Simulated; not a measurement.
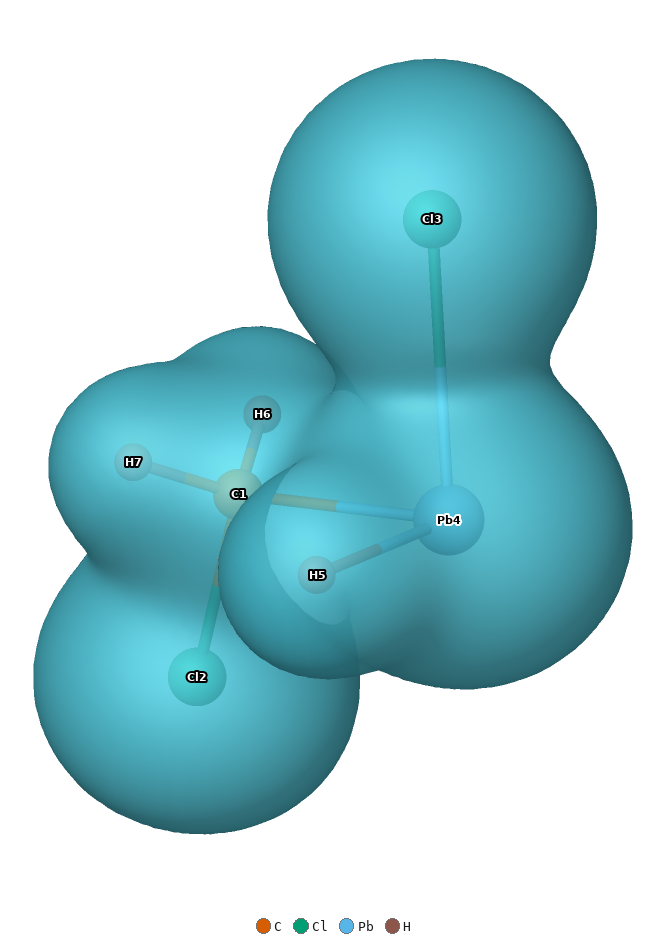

The picture shows: CH₃Cl₂Pb (charge −1). Isosurface of the electron density at 0.1 e/Å³ (cyan), seen at an oblique angle.

Geometry: B3LYP-D3(BJ)/def2-SVPD; core potentials replace the inner electrons of Pb.

Level of theory: isolated molecule in a Gaussian basis; Kohn-Sham density functional theory, functional PBE0.

```xyz
7

C     0.3695   -0.7805   -0.7419
Cl    1.1325   -0.5253   -2.4107
Cl   -1.4986   -0.0792    2.2475
Pb   -0.5846    1.2584    0.0776
H     1.0634    1.7351    0.8929
H    -0.3892   -1.5596   -0.8867
H     1.1750   -1.1653   -0.1065
```

Q: How is the density connected at this value?

A: At this value the surface is in one piece. It bridges the sampled C–Cl (1.85 Å), C–Pb (2.40 Å), Pb–Cl (2.71 Å) and C–H (1.10 Å) contacts, where the density stays above the isovalue. On the grid the lowest density along these lines, outside the cores, is 1 e/Å³ (C–Cl, 1.85 Å), 0.51 e/Å³ (C–Pb, 2.40 Å), 0.32 e/Å³ (Pb–Cl, 2.71 Å) and 1.9 e/Å³ (C–H, 1.10 Å).

Run time: the run behind this (7 atoms in its input) took 8.7 s on 2 threads of Arm Neoverse V1. Command: `dft run input.yaml --threads 2 --pin off --max-ram 5220MiB --events-out events.jsonl --progress --plain --runs-dir runs`. The host was shared, so the time is rough. The program was a development build.
